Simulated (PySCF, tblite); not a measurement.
**C₄H₁₄GeSSi: geometry, infrared bands and NMR shifts**

What infrared bands and NMR shifts should C₄H₁₄GeSSi (`CS[CH2][GeH2][CH2]C[SiH3]`) show?

Programs: tblite 0.8.0 and PySCF 2.14.0, with density-fitted response routines of our own. Each step states its level of theory. These are calculated values for one molecule in the gas phase, unless marked as measured. Atoms count from 0, in the outputs and in this text.

### Step 1. The molecule as given

21 atoms, charge 0, multiplicity 1; geometry from: force field or distance geometry start.

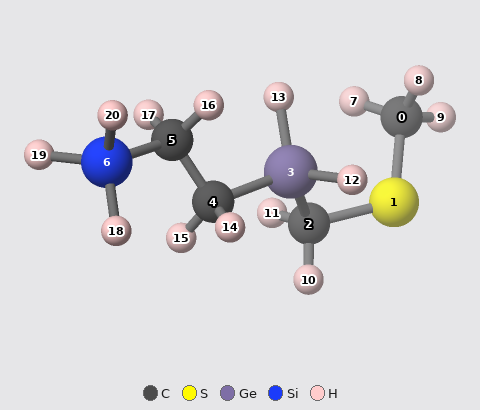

The starting geometry (carbon dark grey, sulfur yellow, germanium purple, silicon blue, hydrogen pink), atoms numbered.

### Step 2. Geometry optimisation with GFN2-xTB

What the job is given:

```
{"job": {"kind": "relax", "xc": "GFN2-xTB", "basis": "xTB"}, "charge": 0, "multiplicity": 1}
C      4.055500     0.794000     0.017800
S      3.446900    -0.835600     0.493100
C      1.852500    -1.250300    -0.256000
Ge     0.532200    -0.112400     0.579300
C     -1.300400    -0.654300     0.300300
C     -2.114700     0.575300    -0.056200
Si    -3.936300     0.208200    -0.003500
H      3.727500     1.045900    -1.005900
H      3.803600     1.585400     0.757300
H      5.160100     0.747500    -0.021600
H      1.691800    -2.340100    -0.065600
H      1.896700    -1.119800    -1.365600
H      0.727900    -0.167800     2.141800
H      0.689500     1.324700     0.023000
H     -1.716500    -1.080300     1.237400
H     -1.408700    -1.424400    -0.480500
H     -1.919700     1.315400     0.766600
H     -1.827100     0.992500    -1.051200
H     -4.227500    -1.097600     0.618800
H     -4.529500     0.284500    -1.320500
H     -4.612800     1.226300     0.845500
```

Started as:

```console
$ OMP_NUM_THREADS=1 python probes_run.py task.json out
```

The driver reads the jobs from task.json and runs them one after another.

Output:

```text
step      E/eV     max force
  0    -613.53837    1.520
  1    -613.71090    0.877
  2    -613.79438    0.692
  3    -613.84214    0.726
  4    -613.89616    0.614
  5    -613.92571    0.386
  6    -613.95086    0.335
  7    -613.97130    0.326
  8    -613.99231    0.501
  9    -614.01142    0.473
 10    -614.02780    0.272
 11    -614.03826    0.213
 12    -614.04535    0.166
 13    -614.05151    0.164
 14    -614.05706    0.163
 15    -614.06202    0.158
 16    -614.06594    0.145
 17    -614.06890    0.113
 18    -614.07122    0.095
 19    -614.07303    0.080
 20    -614.07465    0.078
 21    -614.07641    0.095
 22    -614.07828    0.093
 23    -614.08000    0.101
 24    -614.08136    0.088
 25    -614.08258    0.096
 26    -614.08413    0.113
 27    -614.08623    0.136
 28    -614.08858    0.153
 29    -614.09073    0.144
 30    -614.09264    0.119
 31    -614.09448    0.107
 32    -614.09631    0.109
 33    -614.09797    0.101
 34    -614.09944    0.095
 35    -614.10091    0.113
 36    -614.10257    0.113
 37    -614.10441    0.100
 38    -614.10627    0.121
 39    -614.10814    0.139
 40    -614.11023    0.162
 41    -614.11274    0.147
 42    -614.11548    0.131
 43    -614.11809    0.112
 44    -614.12040    0.096
 45    -614.12232    0.128
 46    -614.12390    0.118
 47    -614.12518    0.087
 48    -614.12616    0.067
 49    -614.12697    0.082
 50    -614.12771    0.093
 51    -614.12862    0.094
 52    -614.13004    0.103
 53    -614.13169    0.107
 54    -614.13323    0.119
 55    -614.13506    0.091
 56    -614.13714    0.104
 57    -614.14003    0.139
 58    -614.14374    0.198
 59    -614.14730    0.170
 60    -614.14966    0.104
 61    -614.15077    0.127
 62    -614.15233    0.137
 63    -614.15384    0.127
 64    -614.15778    0.085
 65    -614.15978    0.088
 66    -614.16161    0.082
 67    -614.16308    0.077
 68    -614.16487    0.074
 69    -614.16683    0.089
 70    -614.16900    0.109
 71    -614.17097    0.088
 72    -614.17263    0.088
 73    -614.17430    0.166
 74    -614.17634    0.133
 75    -614.18000    0.098
 76    -614.18179    0.085
 77    -614.18325    0.069
 78    -614.18419    0.065
 79    -614.18512    0.059
 80    -614.18591    0.056
 81    -614.18657    0.056
 82    -614.18721    0.071
 83    -614.18790    0.064
 84    -614.18850    0.045
 85    -614.18893    0.046
 86    -614.18928    0.042
 87    -614.18968    0.050
 88    -614.19013    0.045
 89    -614.19054    0.036
 90    -614.19082    0.040
 91    -614.19104    0.034
 92    -614.19132    0.034
 93    -614.19156    0.026
 94    -614.19170    0.021
 95    -614.19178    0.020
 96    -614.19186    0.020
 97    -614.19200    0.026
 98    -614.19218    0.029
 99    -614.19232    0.024
100    -614.19240    0.020
101    -614.19246    0.016
102    -614.19253    0.020
103    -614.19263    0.023
104    -614.19273    0.019
105    -614.19282    0.020
106    -614.19292    0.026
107    -614.19305    0.031
108    -614.19324    0.042
109    -614.19344    0.036
110    -614.19361    0.029
111    -614.19376    0.031
112    -614.19396    0.044
113    -614.19430    0.074
114    -614.19481    0.089
115    -614.19537    0.071
116    -614.19575    0.033
117    -614.19597    0.031
118    -614.19619    0.053
119    -614.19644    0.064
120    -614.19668    0.050
121    -614.19685    0.031
122    -614.19697    0.022
123    -614.19707    0.026
124    -614.19717    0.027
125    -614.19724    0.018
126    -614.19729    0.012
127    -614.19732    0.012
128    -614.19737    0.015
129    -614.19742    0.017
130    -614.19747    0.015
131    -614.19750    0.012
132    -614.19753    0.012
133    -614.19755    0.013
134    -614.19758    0.011
135    -614.19760    0.011
136    -614.19762    0.012
137    -614.19764    0.012
138    -614.19765    0.009
```

Along the way: (not every step is listed)

```csv
step,energy from step 0 (eV),largest force (eV/Å)
0,0.0000,1.5201
1,-0.1725,0.8767
2,-0.2560,0.6923
3,-0.3038,0.7264
4,-0.3578,0.6137
5,-0.3873,0.3862
6,-0.4125,0.3353
7,-0.4329,0.3263
8,-0.4539,0.5011
20,-0.5363,0.0784
32,-0.5579,0.1091
44,-0.5820,0.0961
56,-0.5988,0.1040
68,-0.6265,0.0741
80,-0.6475,0.0562
92,-0.6530,0.0337
104,-0.6544,0.0194
116,-0.6574,0.0328
128,-0.6590,0.0154
133,-0.6592,0.0127
134,-0.6592,0.0112
135,-0.6592,0.0114
136,-0.6593,0.0124
137,-0.6593,0.0118
138,-0.6593,0.0088
```

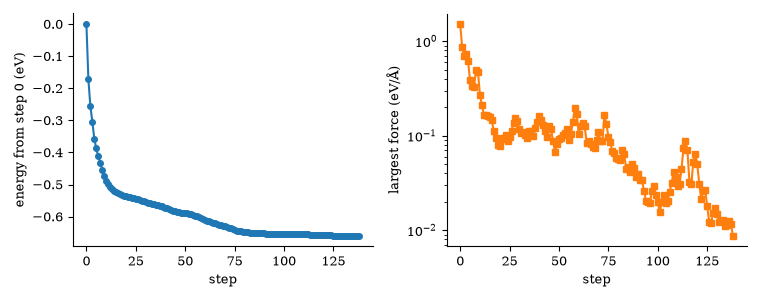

Energy and force, step by step.

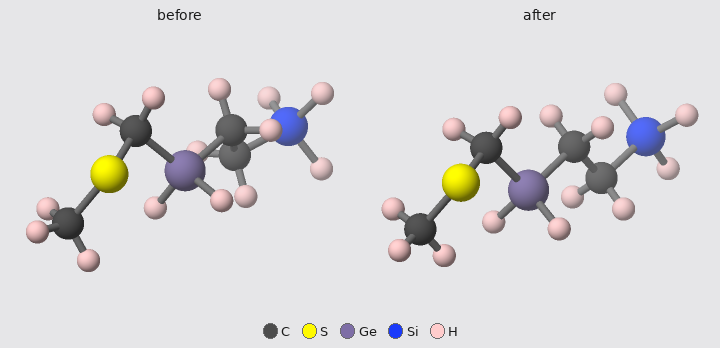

The geometry before (left) and after (right).

Distances of close pairs at the start and the end, largest changes first:

| bond | before (Å) | after (Å) | change (Å) |
| --- | --- | --- | --- |
| Ge3–H12 | 1.576 | 1.506 | -0.070 |
| C2–Ge3 | 1.933 | 1.991 | +0.058 |
| Ge3–C4 | 1.931 | 1.983 | +0.052 |
| C5–Si6 | 1.859 | 1.902 | +0.043 |
| Ge3–H13 | 1.549 | 1.512 | -0.037 |
| C5–H16 | 1.124 | 1.092 | -0.031 |
| C2–H10 | 1.118 | 1.090 | -0.028 |
| C2–H11 | 1.118 | 1.091 | -0.027 |

The next job starts from the end point, and lists it.

### Step 3. Harmonic vibrations with GFN2-xTB

What the job is given:

```
{"job": {"kind": "ir", "xc": "GFN2-xTB", "basis": "xTB"}, "charge": 0, "multiplicity": 1}
C      4.057630     0.567726    -0.018751
S      3.583687    -1.081021     0.560915
C      1.940269    -1.216061    -0.201049
Ge     0.614355     0.131627     0.422525
C     -1.249272    -0.449493     0.072772
C     -2.262982     0.647823     0.379253
Si    -4.054003     0.090304     0.064191
H      3.988555     0.601538    -1.102881
H      3.407317     1.314362     0.432469
H      5.084014     0.727785     0.294664
H      1.594708    -2.213928     0.067698
H      2.069111    -1.188750    -1.283839
H      0.842723     0.395939     1.887374
H      0.858814     1.455272    -0.266671
H     -1.462482    -1.333776     0.676087
H     -1.336683    -0.754892    -0.971827
H     -2.149112     0.960709     1.419614
H     -2.033401     1.526527    -0.227724
H     -4.371232    -1.015645     0.969739
H     -4.173386    -0.364955    -1.323220
H     -4.957548     1.215850     0.302892
```

Output:

```text
mode    cm-1     km/mol
  1      19.9      0.32
  2      41.7      1.44
  3      42.9      0.45
  4      73.1      2.97
  5      84.3      1.40
  6     125.8      0.01
  7     143.2      2.11
  8     173.8      1.35
  9     186.7      1.72
 10     205.7      0.46
 11     263.1      1.26
 12     379.8     22.17
 13     509.5     37.31
 14     524.9     47.70
 15     535.8     38.12
 16     568.3     29.32
 17     619.6     99.94
 18     676.2    162.50
 19     700.0    104.71
 20     719.2     85.75
 21     741.5     70.75
 22     749.0     42.83
 23     757.1      7.24
 24     776.7    167.80
 25     788.5    171.06
 26     792.6    470.29
 27     830.6     15.47
 28     846.8    180.29
 29     942.9     15.17
 30     945.7      0.22
 31    1057.1     51.76
 32    1058.6      0.45
 33    1077.1     17.04
 34    1157.1      2.81
 35    1180.6     42.58
 36    1259.6      0.04
 37    1293.4      4.46
 38    1314.6      0.91
 39    1414.7      0.65
 40    1445.0      9.02
 41    1448.4      6.60
 42    1460.5      0.29
 43    1481.4      1.28
 44    1913.1    252.51
 45    1991.0    412.73
 46    2253.6    338.93
 47    2262.2    245.10
 48    2271.3    331.02
 49    2941.6      7.04
 50    2943.9     16.02
 51    2952.7     99.09
 52    2961.3     36.92
 53    2968.6     15.97
 54    2980.4     15.29
 55    2995.6     14.23
 56    3015.4     10.44
 57    3060.1      5.59
```

The strongest bands and the atoms that carry them (share of the mass-weighted mode):

```
cm⁻¹  km/mol                                   atoms
 788   171.1                      H19 47 %, H18 39 %
 793   470.3  H19 24 %, H18 23 %, H20 23 %, Si6 20 %
 847   180.3                      H13 49 %, H12 47 %
1913   252.5                      H13 78 %, H12 21 %
1991   412.7                      H12 78 %, H13 20 %
2254   338.9                                H19 93 %
2262   245.1                                H18 93 %
2271   331.0                                H20 97 %
```

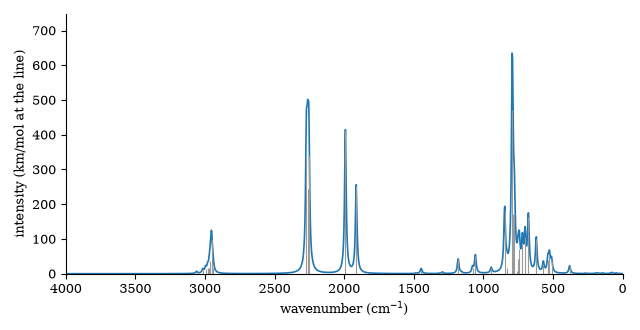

The infrared spectrum from these modes, unscaled. Lines are broadened to a width of 14 cm⁻¹ (Lorentzian).

### Step 4. NMR shieldings: PBE0/pcSseg-1

Same as in step 3 but for these lines:

```diff
@@ -1,2 +1,2 @@
-{"job": {"kind": "ir", "xc": "GFN2-xTB", "basis": "xTB"}, "charge": 0, "multiplicity": 1}
+{"job": {"kind": "nmr", "xc": "PBE0", "basis": "pcSseg-1"}, "charge": 0, "multiplicity": 1}
 C      4.057630     0.567726    -0.018751
```

Level: GIAO PBE0/pcSseg-1 NMR shielding, non-relativistic, gas phase.

Output:

```text
coarse grid: 75472 points
cycle   1  E = -2924.4535509326  dE = -4.301e-01  |g| = 9.084e-01  |ddm| = 4.080e+00
cycle   2  E = -2924.4261583454  dE =  2.739e-02  |g| = 9.329e-01  |ddm| = 1.048e+00
cycle   3  E = -2924.5278099596  dE = -1.017e-01  |g| = 9.819e-02  |ddm| = 6.526e-01
cycle   4  E = -2924.5295467790  dE = -1.737e-03  |g| = 3.492e-02  |ddm| = 1.218e-01
cycle   5  E = -2924.5298544575  dE = -3.077e-04  |g| = 5.731e-03  |ddm| = 3.965e-02
cycle   6  E = -2924.5298614831  dE = -7.026e-06  |g| = 1.463e-03  |ddm| = 7.165e-03
final grid: 156752 points
cycle   7  E = -2924.5298641391  dE =  2.500e-08  |g| = 1.615e-03  |ddm| = 3.944e-03
cycle   8  E = -2924.5298637736  dE =  3.655e-07  |g| = 2.055e-03  |ddm| = 3.661e-03
cycle   9  E = -2924.5298647579  dE = -9.843e-07  |g| = 2.030e-04  |ddm| = 1.904e-03
cycle  10  E = -2924.5298647690  dE = -1.111e-08  |g| = 3.312e-05  |ddm| = 2.585e-04
cycle  11  E = -2924.5298647692  dE = -1.974e-10  |g| = 3.983e-06  |ddm| = 2.789e-05
converged SCF energy = -2924.5298647692

GIAO shielding tensors (ppm)
atom      isotropic    diamagn.    paramagn.     s11        s22        s33       span
  0 C      165.141     251.092     -85.952    149.236    163.615    182.570     33.334
  1 S      553.199    1054.518    -501.319    433.716    485.805    740.076    306.360
  2 C      166.171     251.382     -85.212    151.083    157.825    189.604     38.520
  3 Ge    1443.006    2758.086   -1315.080   1315.455   1439.346   1574.216    258.761
  4 C      174.624     255.181     -80.557    162.549    167.508    193.814     31.265
  5 C      179.383     250.091     -70.709    169.101    175.977    193.071     23.970
  6 Si     416.805     878.326    -461.522    385.079    396.609    468.726     83.648
  7 H       29.823      29.897      -0.074     25.770     27.084     36.614     10.844
  8 H       29.283      31.326      -2.042     23.088     29.965     34.797     11.708
  9 H       29.832      27.236       2.596     24.732     26.382     38.381     13.649
 10 H       30.011      31.589      -1.578     23.047     30.129     36.857     13.810
 11 H       29.553      32.074      -2.521     22.739     30.060     35.860     13.121
 12 H       27.804      31.434      -3.630     20.834     24.604     37.975     17.140
 13 H       27.504      32.515      -5.011     19.975     25.422     37.116     17.141
 14 H       30.694      34.514      -3.820     24.560     31.490     36.033     11.473
 15 H       30.873      35.228      -4.355     24.436     31.857     36.324     11.888
 16 H       30.904      31.385      -0.481     24.871     31.397     36.444     11.574
 17 H       30.938      31.950      -1.012     24.730     31.477     36.607     11.877
 18 H       27.936      27.894       0.042     24.472     26.402     32.935      8.462
 19 H       27.974      28.011      -0.037     24.514     26.574     32.833      8.319
 20 H       27.672      27.199       0.472     23.968     25.200     33.847      9.879
```

Run time: 2 min. Hardware: 1 thread of Arm Neoverse N1, shared host; peak memory 1 GiB.

Shifts follow as δ = σ(reference) − σ, with reference shieldings (ppm) from runs at the same level and on the same kind of geometry: 1H TMS 31.72, 13C TMS 186.9, 29Si TMS 349.2, 33S CS2 504, 73Ge GeMe4 1331. The references are single molecules in the gas phase. Atoms listed in one row are averaged.

| atoms | environment | σ (ppm) | δ (ppm) |
| --- | --- | --- | --- |
| C0 | methyl carbon bonded to S | 165.1 | 21.8 |
| C2 | sp3 CH2 bonded to Ge and S | 166.2 | 20.8 |
| C4 | sp3 CH2 bonded to Ge | 174.6 | 12.3 |
| C5 | sp3 CH2 bonded to Si | 179.4 | 7.5 |
| H12, H13 | hydrogen on a germanium bonded to 2 C | 27.65 | 4.06 |
| H18, H19, H20 | hydrogen on a silicon bonded to C | 27.86 | 3.86 |
| H7, H8, H9 | hydrogen on a methyl carbon bonded to S | 29.65 | 2.07 |
| H10, H11 | hydrogen on an sp3 CH2 bonded to Ge and S | 29.78 | 1.93 |
| H14, H15 | hydrogen on an sp3 CH2 bonded to Ge | 30.78 | 0.93 |
| H16, H17 | hydrogen on an sp3 CH2 bonded to Si | 30.92 | 0.80 |
| S1 | sulfide sulfur | 553 | -49 |
| Ge3 | germanium bonded to 2 C, 2 H | 1443 | -112 |
| Si6 | silicon bonded to C, 3 H | 416.8 | -67.6 |

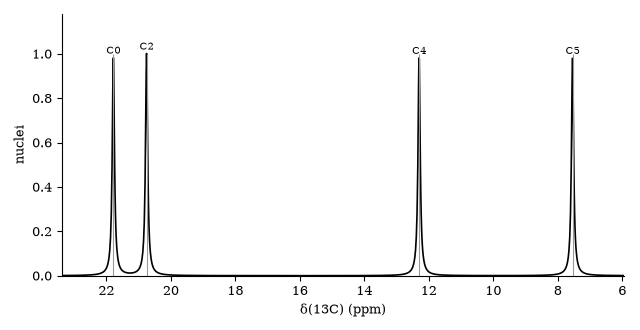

13C lines at the computed shifts, without couplings. Lines are broadened to a width of 0.08 ppm (Lorentzian).

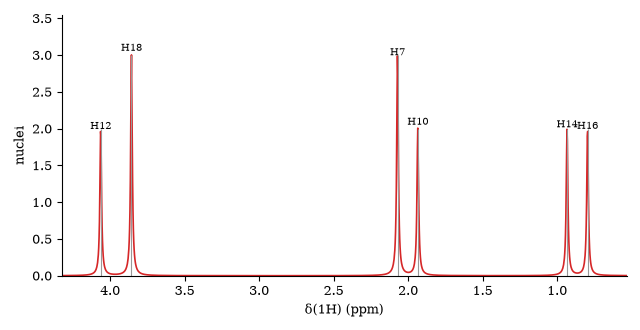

1H lines at the computed shifts, without couplings. Lines are broadened to a width of 0.01 ppm (Lorentzian).

Charges from the same density, by scheme (e):

| atoms | Mulliken | IAO | Hirshfeld | ESP fit |
| --- | --- | --- | --- | --- |
| C0 | -0.39 | -0.50 | -0.12 | -0.52 |
| S1 | -0.05 | 0.09 | -0.02 | -0.13 |
| C2 | -0.59 | -0.59 | -0.16 | -0.56 |
| Ge3 | 0.44 | 0.61 | 0.33 | 0.59 |
| C4 | -0.51 | -0.48 | -0.15 | -0.34 |
| C5 | -0.52 | -0.52 | -0.16 | -0.04 |
| Si6 | 0.51 | 0.60 | 0.32 | 0.37 |

Hirshfeld charges:

C0 -0.12; S1 -0.02; C2 -0.16; Ge3 0.33; C4 -0.15; C5 -0.16; Si6 0.32; H7 0.04; H8 0.04; H9 0.05; H10 0.04; H11 0.03; H12 -0.08; H13 -0.08; H14 0.03; H15 0.03; H16 0.04; H17 0.04; H18 -0.08; H19 -0.08; H20 -0.08

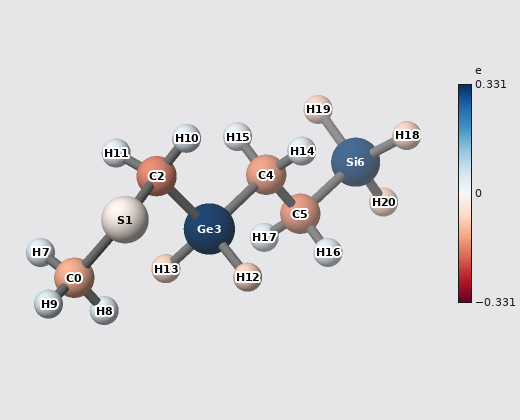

Hirshfeld charges, as colours on the atoms.

Mayer bond orders: C0–S1 1.00, S1–C2 0.99, C2–Ge3 0.88, Ge3–C4 0.95, C4–C5 1.01, C5–Si6 0.91.

Orbitals, density, ELF and potential are computed afterwards from the orbital file.

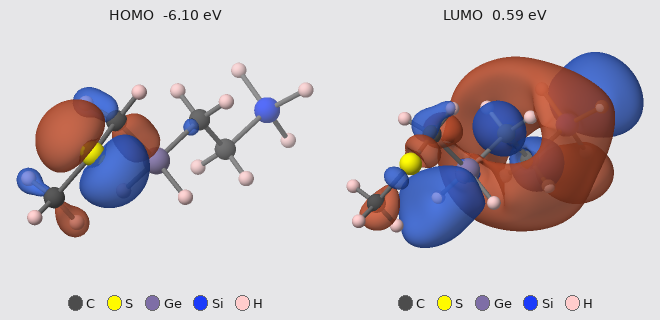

Frontier orbitals at PBE0/pcSseg-1; each surface holds 70 % of the orbital's density, blue and red mark the sign.

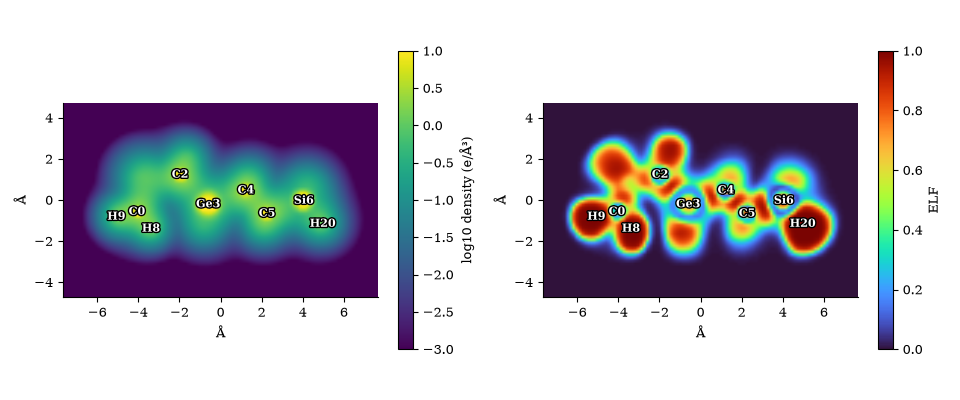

Density (left) and ELF (right) in a plane through or near 9 of the atoms.

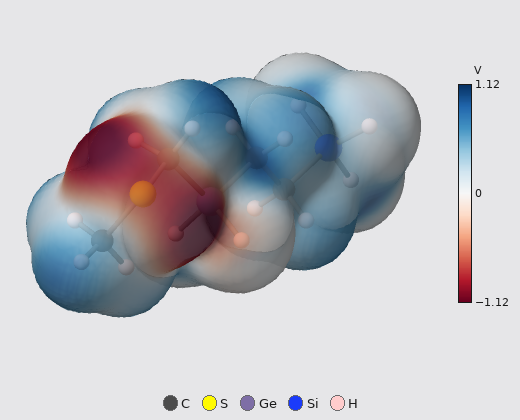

The potential that a unit positive charge feels on the 0.002 e/bohr³ surface, from -1.12 V near S1 to 0.92 V near H20.

### Step 5. What came out

| quantity | value |
| --- | --- |
| strongest single infrared mode (GFN2-xTB) | 793 cm⁻¹, 470 km/mol |
| zero-point energy (GFN2-xTB) | 98.5 kcal/mol |
| 13C shifts against TMS (PBE0/pcSseg-1) | 21.8, 20.8, 12.3, 7.5 ppm |
| 1H shifts against TMS (PBE0/pcSseg-1, means over atoms taken as alike) | 4.06, 3.86, 2.07, 1.93, 0.93, 0.80 ppm |
| 33S shifts against CS2 (PBE0/pcSseg-1) | -49 ppm |
| 73Ge shifts against GeMe4 (PBE0/pcSseg-1) | -112 ppm |
| 29Si shifts against TMS (PBE0/pcSseg-1) | -67.6 ppm |
| surface potential, least and greatest | -1.12 V and 0.92 V |

In words: The optimisation took 138 steps and gained 0.659 eV; among the close pairs (by a distance rule), Ge3–H12 changed most, from 1.576 to 1.506 Å. All 57 modes are real, so the xTB geometry is a minimum. The strongest single mode, at 793 cm⁻¹, has its largest shares on H19, H18, H20 and Si6 (the list is cut at 4 atoms). GFN2-xTB is a fitted tight-binding method: band positions and strengths are rough. Its intensities can rank the bands wrongly. At PBE0/pcSseg-1: The widest tensor belongs to S1: span 306 ppm, with a paramagnetic part of -501 ppm. Spin-orbit coupling is left out, which matters for shieldings and couplings at and beside the heavy atoms.
